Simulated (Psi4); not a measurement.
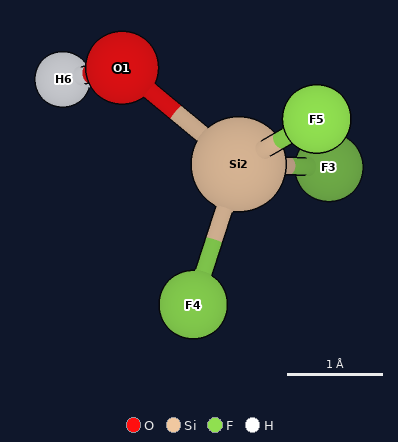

The structure as given in the input (ball-and-stick view, seen at a tilt; atoms are numbered from 1 in the order of the input).

SiHOF₃: single-point calculation

System: SiHOF₃, SMILES O[Si](F)(F)F.
Method: TPSSh/6-31G*, RKS (Psi4 1.11).

The geometry comes from this level: PBE0-D4/def2-TZVP.

Input (f3hosi.py)
```python
import psi4

psi4.set_memory(1600000000)
psi4.set_num_threads(1)
psi4.set_output_file('output.dat', False)

geom = psi4.geometry("""
0 1
O     -0.219800     0.531700     1.122400
Si     0.217900    -0.093400    -0.288700
F     -0.639100     0.464300    -1.482900
F      0.075600    -1.658700    -0.320700
F      1.718500     0.281100    -0.527400
H     -1.111000     0.410900     1.451000
symmetry c1
""")

options = {'basis': '6-31G*', 'scf_type': 'df', 'guess': 'gwh'}
psi4.set_options(options)

e_tot, wfn = psi4.energy('tpssh', molecule=geom, return_wfn=True)
print('E =', round(e_tot, 9))
```

Command:
```bash
python f3hosi.py
```

Log
```
Psi4 1.11 release

   => Loading Basis Set <=

    Name: 6-31G*
    Role: ORBITAL
    Keyword: BASIS

         ---------------------------------------------------------
                                   SCF
                              RKS Reference
                        1 Threads,   1525 MiB Core
         ---------------------------------------------------------

  ==> Geometry <==

    Molecular point group: c1
    Full point group: C1

    Geometry (in Angstrom), charge = 0, multiplicity = 1:

       Center              X                  Y                   Z               Mass
    ------------   -----------------  -----------------  -----------------  -----------------
         O           -0.449307042258     0.640017613185     1.445491055068    15.994914619570
         SI          -0.011607042258     0.014917613185     0.034391055068    27.976926534650
         F           -0.868607042258     0.572617613185    -1.159808944932    18.998403162730
         F           -0.153907042258    -1.550382386815     0.002391055068    18.998403162730
         F            1.488992957742     0.389417613185    -0.204308944932    18.998403162730
         H           -1.340507042258     0.519217613185     1.774091055068     1.007825032230

  Running in c1 symmetry.

  Rotational constants: A =      0.13794  B =      0.13506  C =      0.13376 [cm^-1]
  Rotational constants: A =   4135.41368  B =   4048.88243  C =   4009.89047 [MHz]
  Nuclear repulsion =  271.040296606161803

  Charge       = 0
  Multiplicity = 1
  Electrons    = 50
  Nalpha       = 25
  Nbeta        = 25

  ==> Algorithm <==

  SCF Algorithm Type is DF.
  DIIS enabled.
  MOM disabled.
  Fractional occupation disabled.
  Guess Type is GWH.
  Energy threshold   = 1.00e-06
  Density threshold  = 1.00e-06
  Integral threshold = 1.00e-12

  ==> Primary Basis <==

  Basis Set: 6-31G*
    Blend: 6-31G*
    Number of shells: 34
    Number of basis functions: 81
    Number of Cartesian functions: 81
    Spherical Harmonics?: false
    Max angular momentum: 2

  ==> DFT Potential <==

   => LibXC <=

    Version 7.1.2

   => Composite Functional: TPSSH <=

    TPSSh Hyb-GGA Exchange-Correlation Functional

    Deriv               =              1
    GGA                 =           TRUE
    Meta                =           TRUE

    Exchange Hybrid     =           TRUE
    MP2 Hybrid          =          FALSE

   => Exchange Functionals <=

    0.9000   Tao, Perdew, Staroverov & Scuseria

   => Exact (HF) Exchange <=

    0.1000               HF

   => Correlation Functionals <=

    1.0000   Tao, Perdew, Staroverov & Scuseria

   => LibXC Density Thresholds  <==

    XC_HYB_MGGA_XC_TPSSH:  1.00E-15

   => Molecular Quadrature <=

    Radial Scheme          =       TREUTLER
    Pruning Scheme         =           NONE
    Nuclear Scheme         =       TREUTLER

    Blocking Scheme        =         OCTREE
    BS radius alpha        =              1
    Pruning alpha          =              1
    Radial Points          =             75
    Spherical Points       =            302
    Total Points           =         130578
    Total Blocks           =           1033
    Max Points             =            256
    Max Functions          =             79
    Weights Tolerance      =       1.00E-15

   => Loading Basis Set <=

    Name: (6-31G* AUX)
    Role: JKFIT
    Keyword: DF_BASIS_SCF

  ==> Integral Setup <==

  DFHelper Memory: AOs need 0.027 GiB; user supplied 0.494 GiB.
  SCF_SUBTYPE=INCORE selected. In-core MEM_DF algorithm will be used.
  Using in-core AOs.

  ==> MemDFJK: Density-Fitted J/K Matrices <==

    J tasked:                   Yes
    K tasked:                   Yes
    wK tasked:                   No
    Memory [MiB]:               506
    Algorithm:                 Core
    Schwarz Cutoff:           1E-12
    Mask sparsity (%):       0.3353
    Fitting Condition:        1E-10

   => Auxiliary Basis Set <=

  Basis Set: (6-31G* AUX)
    Blend: CC-PVDZ-JKFIT
    Number of shells: 141
    Number of basis functions: 479
    Number of Cartesian functions: 479
    Spherical Harmonics?: false
    Max angular momentum: 3

  Cached 100.0% of DFT collocation blocks in 0.623 [GiB].

  Minimum eigenvalue in the overlap matrix is 5.3869989888E-03.
  Reciprocal condition number of the overlap matrix is 9.2529940625E-04.
    Using symmetric orthogonalization.

  ==> Pre-Iterations <==

  SCF Guess: Generalized Wolfsberg-Helmholtz applied to core Hamiltonian.

   -------------------------------------------------------
    Irrep   Nso     Nmo     Nalpha   Nbeta   Ndocc  Nsocc
   -------------------------------------------------------
     A         81      81      25      25      25       0
   -------------------------------------------------------
    Total      81      81      25      25      25       0
   -------------------------------------------------------

  ==> Iterations <==

                           Total Energy        Delta E     RMS |[F,P]|

   @DF-RKS iter   1:  -655.28029782265116   -6.55280e+02   7.45565e-02 ADIIS/DIIS
   @DF-RKS iter   2:  -659.14534882510918   -3.86505e+00   3.82559e-02 ADIIS/DIIS
   @DF-RKS iter   3:  -650.66668124168359    8.47867e+00   4.88805e-02 ADIIS/DIIS
   @DF-RKS iter   4:  -664.79155910393331   -1.41249e+01   1.03922e-02 ADIIS/DIIS
   @DF-RKS iter   5:  -664.66993922652114    1.21620e-01   1.31536e-02 ADIIS/DIIS
   @DF-RKS iter   6:  -665.05198696911282   -3.82048e-01   6.95637e-04 ADIIS/DIIS
   @DF-RKS iter   7:  -665.05263711360033   -6.50144e-04   5.69246e-04 ADIIS/DIIS
   @DF-RKS iter   8:  -665.05325804770530   -6.20934e-04   2.03383e-04 ADIIS/DIIS
   @DF-RKS iter   9:  -665.05334954225532   -9.14946e-05   4.18826e-05 DIIS
   @DF-RKS iter  10:  -665.05335295119130   -3.40894e-06   2.92447e-05 DIIS
   @DF-RKS iter  11:  -665.05335476457833   -1.81339e-06   5.55779e-06 DIIS
   @DF-RKS iter  12:  -665.05335483177055   -6.71922e-08   1.12356e-06 DIIS
   @DF-RKS iter  13:  -665.05335483514989   -3.37934e-09   9.52789e-08 DIIS
  Energy and wave function converged.

  ==> Post-Iterations <==

   Electrons on quadrature grid:
      Ntotal   =   49.9998965422 ; deviation = -1.035e-04

    Orbital Energies [Eh]
    ---------------------

    Doubly Occupied:

       1A    -66.114781     2A    -24.632198     3A    -24.632183
       4A    -24.631874     5A    -19.113977     6A     -5.325599
       7A     -3.674911     8A     -3.674405     9A     -3.673358
      10A     -1.202366    11A     -1.174404    12A     -1.173343
      13A     -1.023045    14A     -0.587142    15A     -0.525475
      16A     -0.488730    17A     -0.487215    18A     -0.442702
      19A     -0.432236    20A     -0.431203    21A     -0.412790
      22A     -0.410374    23A     -0.390881    24A     -0.369279
      25A     -0.341382

    Virtual:

      26A      0.012243    27A      0.081941    28A      0.099051
      29A      0.110896    30A      0.154590    31A      0.276869
      32A      0.294144    33A      0.302430    34A      0.312962
      35A      0.560847    36A      0.585780    37A      0.798275
      38A      0.870647    39A      0.880367    40A      0.924471
      41A      0.943679    42A      1.016519    43A      1.083954
      44A      1.160477    45A      1.162080    46A      1.181200
      47A      1.214468    48A      1.230143    49A      1.245651
      50A      1.252103    51A      1.370709    52A      1.373933
      53A      1.431907    54A      1.553107    55A      1.562523
      56A      1.692736    57A      1.714443    58A      1.732171
      59A      1.733109    60A      1.753374    61A      1.786713
      62A      1.790348    63A      1.793159    64A      1.802864
      65A      1.804169    66A      1.813553    67A      2.042478
      68A      2.103244    69A      2.161881    70A      2.180764
      71A      2.306860    72A      2.511304    73A      2.585782
      74A      2.843082    75A      2.936225    76A      3.034382
      77A      3.070487    78A      3.643103    79A      4.122824
      80A      4.133369    81A      4.450698

    Final Occupation by Irrep:
              A
    DOCC [    25 ]
    NA   [    25 ]
    NB   [    25 ]

  @DF-RKS Final Energy:  -665.05335483514989

   => Energetics <=

    Nuclear Repulsion Energy =            271.0402966061618031
    One-Electron Energy =               -1463.5156541570916033
    Two-Electron Energy =                 583.0241546773555683
    DFT Exchange-Correlation Energy =     -55.6021519615756290
    Empirical Dispersion Energy =           0.0000000000000000
    VV10 Nonlocal Energy =                  0.0000000000000000
    Total Energy =                       -665.0533548351498894

Computation Completed

Properties will be evaluated at   0.000000,   0.000000,   0.000000 [a0]

Properties computed using the SCF density matrix

 Multipole Moments:

 ------------------------------------------------------------------------------------
     Multipole            Electronic (a.u.)      Nuclear  (a.u.)        Total (a.u.)
 ------------------------------------------------------------------------------------

 L = 1.  Multiply by 2.5417464519 to convert [e a0] to [Debye]
 Dipole X            :          0.9689152           -1.6991512           -0.7302360
 Dipole Y            :         -1.0351371            1.0451710            0.0100339
 Dipole Z            :         -2.4870573            2.9554424            0.4683850
 Magnitude           :                                                    0.8676001

 ------------------------------------------------------------------------------------

	total time  =         15 seconds =       0.25 minutes
```

Standard output
```
E = -665.053354835
```

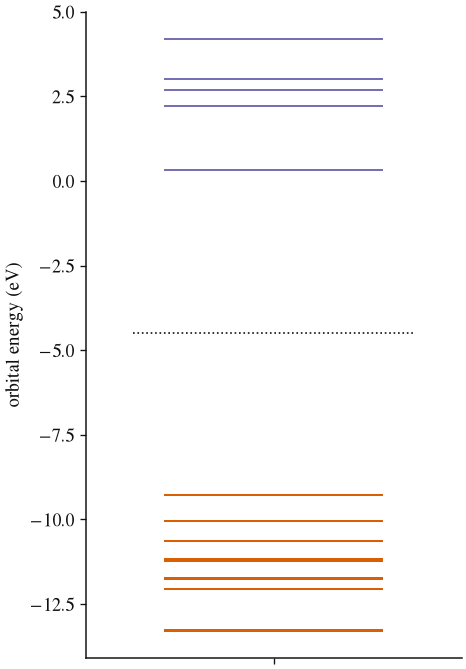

Orbital energies near the frontier; the dotted line parts filled from empty levels, and levels within 0.02 eV of each other stand side by side. Highest filled −9.29 eV, lowest empty 0.33 eV, 9.62 eV apart.

Summary

- outcome: converged
- total energy: −665.053355 hartree
- basis functions: 81
- HOMO: −9.29 eV
- LUMO: 0.33 eV
- dipole moment: 2.21 D
- hardware: 1 thread of Intel Xeon @ 2.50GHz (Skylake/Cascade Lake), 16 GiB of memory available, shared host
- wall time: 17 s
- peak memory: 0.87 GiB
